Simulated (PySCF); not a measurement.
## Excited-state calculation of C5H10OSe

The run: excited-state calculation of C5H10OSe. Method and program: TDDFT PBE0/pcSseg-0, vertical, gas phase, core orbitals frozen in the response (PySCF 2.14.0).

The geometry comes from this level: GFN2-xTB. It belongs to a series of runs on one base structure; here: PBE0/pcSseg-0; 3 states; aux def2-qzvpp-jkfit.

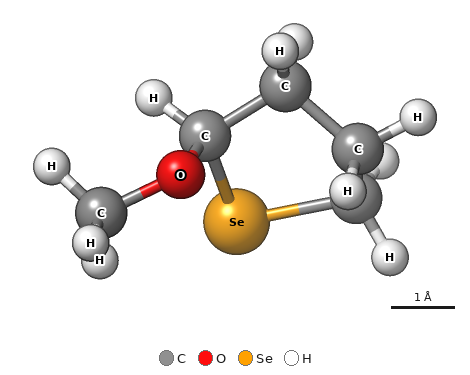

**Figure 1.** The structure as given in the input (ball-and-stick view, seen at a tilt). Bond lengths as drawn: C–C 1.52 Å, C–H 1.09 to 1.10 Å, C–O 1.38 to 1.40 Å and C–Se 1.98 to 2.03 Å.

## Input file
```
{"job": {"kind": "uv", "xc": "PBE0", "basis": "pcSseg-0", "nstates": 3, "ntriplets": 0, "tda": false, "scf": {"aux": "def2-qzvpp-jkfit"}}, "charge": 0, "multiplicity": 1}
C      2.647679     0.148133     0.488629
O      1.393971    -0.477444     0.584547
C      0.495055    -0.087457    -0.386906
C     -0.751890    -0.954663    -0.319192
C     -1.577355    -0.471318     0.867523
C     -1.859874     1.004074     0.653069
Se    -0.187468     1.791352    -0.042721
H      3.141569    -0.099406    -0.458338
H      2.538661     1.239532     0.554212
H      3.243071    -0.212290     1.324188
H      0.960485    -0.072882    -1.382872
H     -1.321673    -0.844004    -1.243876
H     -0.456750    -1.997893    -0.202090
H     -2.511006    -1.028789     0.956859
H     -0.994465    -0.613440     1.778984
H     -2.631953     1.163676    -0.101519
H     -2.135052     1.524848     1.569056
```

The first line tells a small driver script what to run in PySCF; the rest is the geometry in Å.

Hardware: 1 CPU thread, shared host.

Run as:
```bash
OMP_NUM_THREADS=1 python <driver script> task.json out
```

## What the program printed
```
final grid: 134048 points
cycle   1  E = -2669.3399805817  dE = -6.695e-01  |g| = 4.978e-01  |ddm| = 4.235e+00
cycle   2  E = -2669.2978910418  dE =  4.209e-02  |g| = 7.025e-01  |ddm| = 1.372e+00
cycle   3  E = -2669.3897548445  dE = -9.186e-02  |g| = 5.897e-02  |ddm| = 7.535e-01
cycle   4  E = -2669.3903290818  dE = -5.742e-04  |g| = 3.290e-02  |ddm| = 1.640e-01
cycle   5  E = -2669.3906031685  dE = -2.741e-04  |g| = 6.631e-03  |ddm| = 6.015e-02
cycle   6  E = -2669.3906136673  dE = -1.050e-05  |g| = 1.966e-03  |ddm| = 1.236e-02
cycle   7  E = -2669.3906146340  dE = -9.667e-07  |g| = 5.643e-04  |ddm| = 4.289e-03
cycle   8  E = -2669.3906147237  dE = -8.975e-08  |g| = 4.234e-05  |ddm| = 1.199e-03
cycle   9  E = -2669.3906147242  dE = -4.929e-10  |g| = 5.892e-06  |ddm| = 1.239e-04
converged SCF energy = -2669.3906147242

Static polarisability (au): isotropic 70.151, principal 55.337 71.353 83.763

Singlet excitations
state   eV       nm        f      main configurations
  1   4.9313    251.4   0.00036   H->L 0.99
  2   6.5506    189.3   0.00363   H->L+1 0.95
  3   6.6543    186.3   0.12767   H-1->L 0.90
```

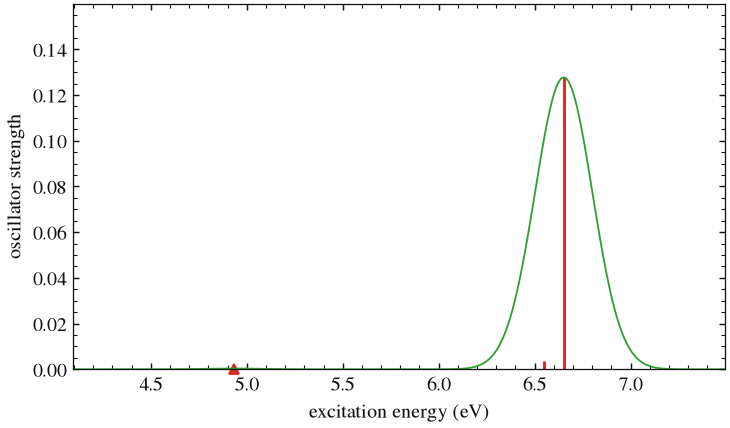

**Figure 2.** Computed excitations as sticks (degenerate states added up, dark ones marked on the axis), with a Gaussian envelope of 0.35 eV full width at half maximum, scaled to the tallest. Of the 3 states the lowest lies at 4.93 eV (f = 0.000); the strongest line is at 6.65 eV, or 186 nm (f = 0.128).

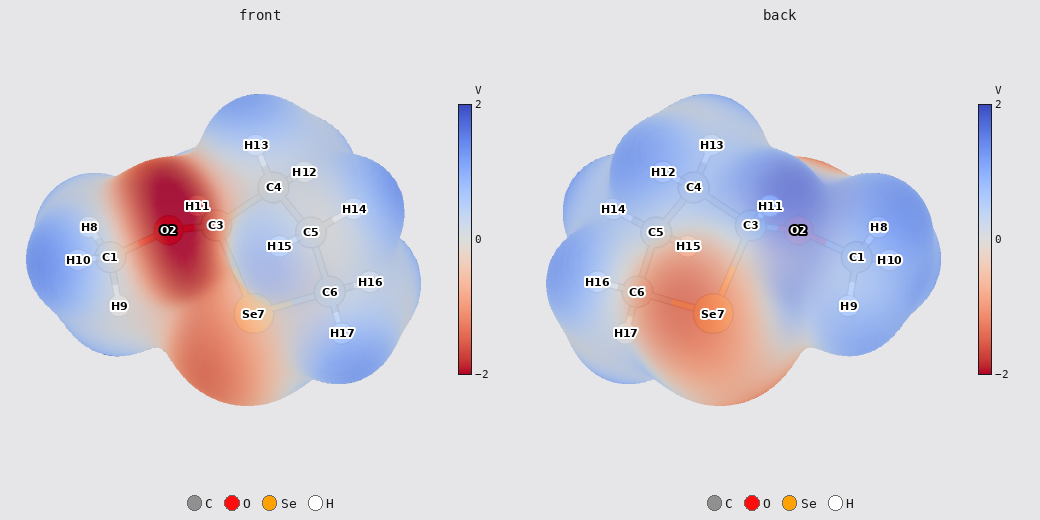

**Figure 3.** The molecular electrostatic potential painted on the density surface at 0.004 e/bohr³, seen face on and from behind; red is negative and blue positive.

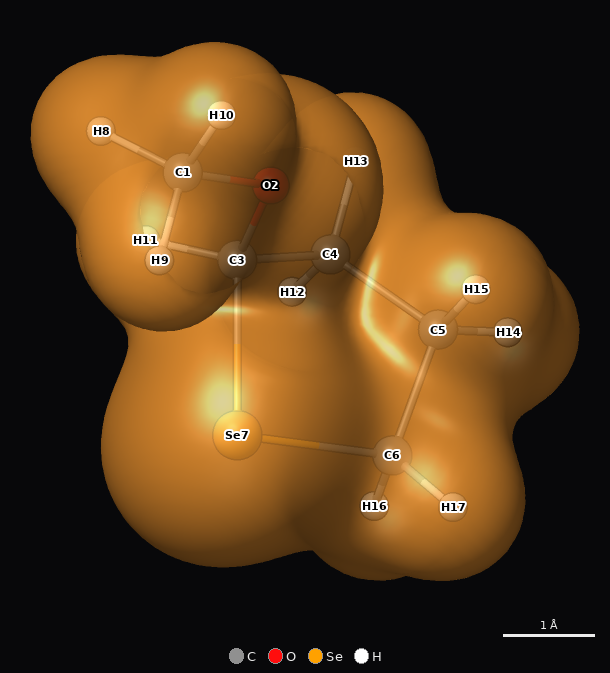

**Figure 4.** Isosurface of the total electron density at 0.1 e/Å³ (orange), seen at an oblique angle. At this value the surface is in one piece. On the grid the lowest density along these lines, outside the cores, is 1.7 e/Å³ (C–O, 1.38 Å), 1.6 e/Å³ (C–C, 1.52 Å), 0.78 e/Å³ (C–Se, 1.98 Å) and 1.8 e/Å³ (C–H, 1.09 Å).

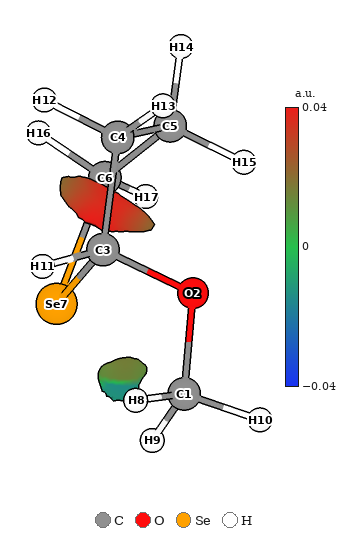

**Figure 5.** Non-covalent interaction (NCI) plot: the surface where the reduced density gradient is 0.4, for densities under 0.05 a.u., coloured by sign(λ₂)ρ; seen at an oblique angle.

## Summary

- outcome: converged
- total energy: −2669.390615 hartree
- HOMO: −6.06 eV
- LUMO: 0.53 eV
- dipole moment: 1.19 D
- mean polarisability: 70.15 a.u.
- lowest excitation: 4.93 eV
- wall time: 16 s
- peak memory: 0.62 GiB

## Remarks

Settings chosen away from the usual ones: PBE0/pcSseg-0; 3 states; aux def2-qzvpp-jkfit. Spin–orbit coupling is left out, which matters for the heavy atoms.

Hardware used: one thread of Arm Neoverse V1. The machine was shared with other jobs.
